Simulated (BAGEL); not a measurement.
**C2H5BClF (SMILES BC(F)CCl): PBE0/def2-SVP (density fitting with cc-pvqz-jkfit)**

What is the energy change on altering one bond length of C2H5BClF at PBE0/def2-SVP (density fitting with cc-pvqz-jkfit)? 

The results are computed with BAGEL 1.2.2.

5 further runs of the same task are left out: 3 that didn't finish, 2 set aside as unsound or not needed.

## Step 1: The system as given

The species is C2H5BClF (10 atoms), meant as a singlet with charge 0. SMILES: `BC(F)CCl`. Geometry: relaxed at PBE0-D4/def2-TZVP. This is one conformer, not always the lowest.

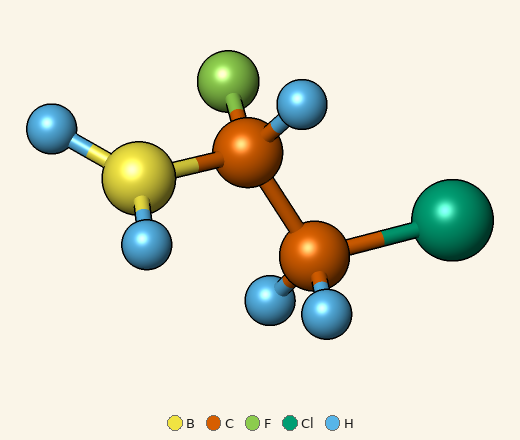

Viewed from a chosen angle; boron yellow, carbon orange, fluorine green, chlorine teal, hydrogen blue.

## Step 2: The energy at PBE0/def2-SVP (density fitting with cc-pvqz-jkfit)

Input file input.json:

```json
{ "bagel" : [

{
  "title" : "molecule",
  "basis" : "svp",
  "df_basis" : "cc-pvqz-jkfit",
  "angstrom" : true,
  "geometry" : [
    { "atom" : "B", "xyz" : [      -1.309200,      -0.711700,      -0.281200 ] },
    { "atom" : "C", "xyz" : [       0.178900,      -0.496800,       0.126500 ] },
    { "atom" : "F", "xyz" : [       0.520300,      -1.080300,       1.336000 ] },
    { "atom" : "C", "xyz" : [       0.655300,       0.934900,       0.100000 ] },
    { "atom" : "Cl", "xyz" : [       2.428700,       1.067800,       0.206300 ] },
    { "atom" : "H", "xyz" : [      -2.010300,      -1.450800,       0.336900 ] },
    { "atom" : "H", "xyz" : [      -1.707400,      -0.172300,      -1.270600 ] },
    { "atom" : "H", "xyz" : [       0.728500,      -1.046200,      -0.665100 ] },
    { "atom" : "H", "xyz" : [       0.248500,       1.491800,       0.943700 ] },
    { "atom" : "H", "xyz" : [       0.349800,       1.412800,      -0.829700 ] }
  ]
},

{
  "title" : "ks",
  "xc_func" : "pbe0"
},

{
  "title" : "print",
  "file" : "orbitals.molden",
  "orbitals" : true
}

]}
```

Run with:

```
$ BAGEL_NUM_THREADS=1 BAGEL input.json > input.out
```

What it wrote:

```text
* using 1 threads per process

  ===============================================================
  ===============================================================

  *** Geometry ***

  { "atom" : "B", "xyz" : [     -2.474029,     -1.344918,     -0.531391 ] },
  { "atom" : "C", "xyz" : [      0.338072,     -0.938816,      0.239050 ] },
  { "atom" : "F", "xyz" : [      0.983225,     -2.041471,      2.524674 ] },
  { "atom" : "C", "xyz" : [      1.238338,      1.766705,      0.188973 ] },
  { "atom" : "Cl", "xyz" : [      4.589578,      2.017850,      0.389850 ] },
  { "atom" : "H", "xyz" : [     -3.798916,     -2.741615,      0.636649 ] },
  { "atom" : "H", "xyz" : [     -3.226518,     -0.325600,     -2.401086 ] },
  { "atom" : "H", "xyz" : [      1.376665,     -1.977031,     -1.256857 ] },
  { "atom" : "H", "xyz" : [      0.469597,      2.819093,      1.783335 ] },
  { "atom" : "H", "xyz" : [      0.661026,      2.669805,     -1.567906 ] },

  Number of auxiliary basis functions:      827

  Since a DF basis is specified, we compute 2- and 3-index integrals:
    o Being stored without compression. Storage requirement is 0.065 GB

  Number of basis functions:       99
  Number of electrons      :       48

    * METHOD: MOLECULE                             0.57

  *** Kohn-Sham DFT ***

    * Removing 20077 points whose weight is below 1.00e-10
    * Grid points: 128983

  === Nuclear Repulsion ===
   208.8146849902

       - DIIS with orbital gradients will be used.

  === KS iteration (pbe0 / svp) ===
      0       -629.02264785          0.11384043           0.53
      1       -564.95377830          0.16032535           0.46
      2       -601.09691420          0.15485895           0.46
      3       -650.33584003          0.09386488           0.50
      4       -650.51436121          0.12013674           0.46
      5       -662.87374888          0.02691289           0.46
      6       -662.85515689          0.02785485           0.47
      7       -663.36218587          0.00685984           0.47
      8       -663.38842951          0.00232040           0.46
      9       -663.39444305          0.00082315           0.46
     10       -663.39500758          0.00026842           0.46
     11       -663.39505183          0.00004682           0.48
     12       -663.39505319          0.00001197           0.46
     13       -663.39505331          0.00000325           0.48
     14       -663.39505332          0.00000123           0.46
     15       -663.39505332          0.00000040           0.47
     16       -663.39505332          0.00000031           0.48
     17       -663.39505332          0.00000005           0.46
     18       -663.39505332          0.00000002           0.46
     19       -663.39505332          0.00000001           0.49
    * SCF iteration converged.

    * Permanent dipole moment:
           (    0.741448,    -0.224703,     0.598896) a.u.

    * METHOD: KS                                  10.09

    * METHOD: PRINT                                0.01

  ===============================================================
```

It took 11 s on 1 thread of Intel Xeon 6975P-C (Granite Rapids), shared host; peak memory 0.61 GiB.

## Step 3: The distorted shape at the same level

Input file input.json:

```json
{ "bagel" : [

{
  "title" : "molecule",
  "basis" : "svp",
  "df_basis" : "cc-pvqz-jkfit",
  "angstrom" : true,
  "geometry" : [
    { "atom" : "B", "xyz" : [      -1.391646,      -0.629284,      -0.162451 ] },
    { "atom" : "C", "xyz" : [       0.096454,      -0.414384,       0.245249 ] },
    { "atom" : "F", "xyz" : [       0.437854,      -0.997884,       1.454749 ] },
    { "atom" : "C", "xyz" : [       0.572854,       1.017316,       0.218749 ] },
    { "atom" : "Cl", "xyz" : [       2.346254,       1.150216,       0.325049 ] },
    { "atom" : "H", "xyz" : [      -2.092746,      -1.368384,       0.455649 ] },
    { "atom" : "H", "xyz" : [      -1.789846,      -0.089884,      -1.151851 ] },
    { "atom" : "H", "xyz" : [       0.728500,      -1.046200,      -0.665100 ] },
    { "atom" : "H", "xyz" : [       0.166054,       1.574216,       1.062449 ] },
    { "atom" : "H", "xyz" : [       0.267354,       1.495216,      -0.710951 ] }
  ]
},

{
  "title" : "ks",
  "xc_func" : "pbe0"
},

{
  "title" : "print",
  "file" : "orbitals.molden",
  "orbitals" : true
}

]}
```

Run with:

```
$ BAGEL_NUM_THREADS=1 BAGEL input.json > input.out
```

What it wrote:

```text
* using 1 threads per process

  ===============================================================
  ===============================================================

  *** Geometry ***

  { "atom" : "B", "xyz" : [     -2.629830,     -1.189174,     -0.306988 ] },
  { "atom" : "C", "xyz" : [      0.182272,     -0.783072,      0.463453 ] },
  { "atom" : "F", "xyz" : [      0.827424,     -1.885727,      2.749077 ] },
  { "atom" : "C", "xyz" : [      1.082537,      1.922449,      0.413376 ] },
  { "atom" : "Cl", "xyz" : [      4.433777,      2.173593,      0.614254 ] },
  { "atom" : "H", "xyz" : [     -3.954717,     -2.585871,      0.861052 ] },
  { "atom" : "H", "xyz" : [     -3.382319,     -0.169856,     -2.176683 ] },
  { "atom" : "H", "xyz" : [      1.376665,     -1.977031,     -1.256857 ] },
  { "atom" : "H", "xyz" : [      0.313797,      2.974837,      2.007738 ] },
  { "atom" : "H", "xyz" : [      0.505226,      2.825549,     -1.343503 ] },

  Number of auxiliary basis functions:      827

  Since a DF basis is specified, we compute 2- and 3-index integrals:
    o Being stored without compression. Storage requirement is 0.065 GB

  Number of basis functions:       99
  Number of electrons      :       48

    * METHOD: MOLECULE                             0.57

  *** Kohn-Sham DFT ***

    * Removing 19896 points whose weight is below 1.00e-10
    * Grid points: 129164

  === Nuclear Repulsion ===
   208.0647321879

       - DIIS with orbital gradients will be used.

  === KS iteration (pbe0 / svp) ===
      0       -629.01126767          0.11358456           0.54
      1       -565.16381104          0.16132472           0.47
      2       -597.24014274          0.16203878           0.47
      3       -642.52014551          0.11453580           0.50
      4       -633.30098735          0.17216907           0.47
      5       -661.49094244          0.04272452           0.47
      6       -663.28742674          0.01137092           0.48
      7       -663.34995339          0.00729948           0.47
      8       -663.38030098          0.00208396           0.47
      9       -663.38339947          0.00140038           0.47
     10       -663.38464069          0.00032915           0.47
     11       -663.38471391          0.00006440           0.48
     12       -663.38471671          0.00001684           0.47
     13       -663.38471695          0.00000564           0.45
     14       -663.38471697          0.00000204           0.47
     15       -663.38471697          0.00000051           0.48
     16       -663.38471697          0.00000038           0.46
     17       -663.38471697          0.00000010           0.46
     18       -663.38471697          0.00000004           0.46
     19       -663.38471697          0.00000001           0.47
     20       -663.38471697          0.00000001           0.47
    * SCF iteration converged.

    * Permanent dipole moment:
           (    0.722073,    -0.247048,     0.563223) a.u.

    * METHOD: KS                                  10.57

    * METHOD: PRINT                                0.01

  ===============================================================
```

It took 11 s on 1 thread of Intel Xeon 6975P-C (Granite Rapids), shared host; peak memory 0.61 GiB.

## Step 4: Outcome

Level: PBE0/def2-SVP (density fitting with cc-pvqz-jkfit).

```
                                                         quantity          value
                                        first shape: total energy  -663.39505 Eh
                                       first shape: dipole moment         2.49 D
                                         first shape: HOMO energy       -8.35 eV
                                         first shape: LUMO energy       -2.04 eV
                                       first shape: HOMO–LUMO gap        6.31 eV
                                    distorted shape: total energy  -663.38472 Eh
                                   distorted shape: dipole moment         2.41 D
                                     distorted shape: HOMO energy       -8.35 eV
                                     distorted shape: LUMO energy       -2.05 eV
                                   distorted shape: HOMO–LUMO gap        6.30 eV
energy change with the C2–H8 bond stretched from 1.109 to 1.276 Å       0.281 eV
```

In words: With the C2–H8 bond stretched from 1.109 to 1.276 Å the energy rises by 0.28 eV (27.1 kJ/mol). The first shape isn't relaxed at this level, so the change isn't measured from a minimum.
